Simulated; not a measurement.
# Amorphous La₂O₃: pair distribution functions

Amorphous La₂O₃ at 6.02 g/cm³. 95 atoms were held at 5000 K as a melt, then quenched to 300 K at 20 K/ps, with the pair potential of Pedone and co-workers (2006); then La took the place of Nd. After that the atoms were relaxed with r²SCAN in the fixed cell. At this density r²SCAN finds a pressure of −2.2 GPa: the cell would rather shrink. g(r) compares the number of pairs at each distance with that of a uniform spread of atoms, here smoothed by 0.09 Å.

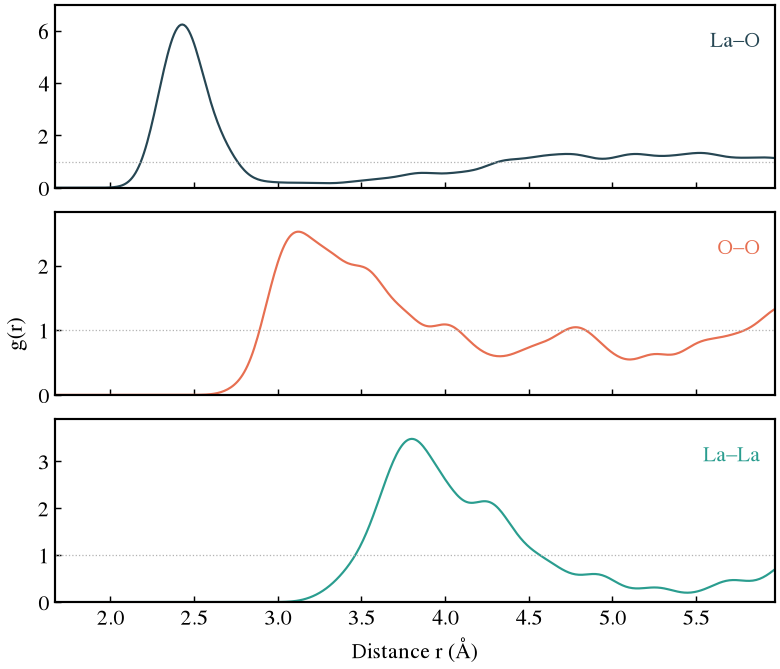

g(r) of La–O peaks at 2.4 Å. Counted to 3.3 Å, a La atom has 6.2 O neighbours on average, and 0.1 Å less makes that 6.1. Beyond 6.0 Å, half the width of the box, the cell's own copies would show.

Values given without a source come from calculations.

The run (relaxation of atoms, r2SCAN, La2O3, 95 atoms, k-mesh 1×1×1, cutoff 500 eV) took 8.4 min on 4 threads of Intel Xeon 6975P-C (Granite Rapids), shared host.
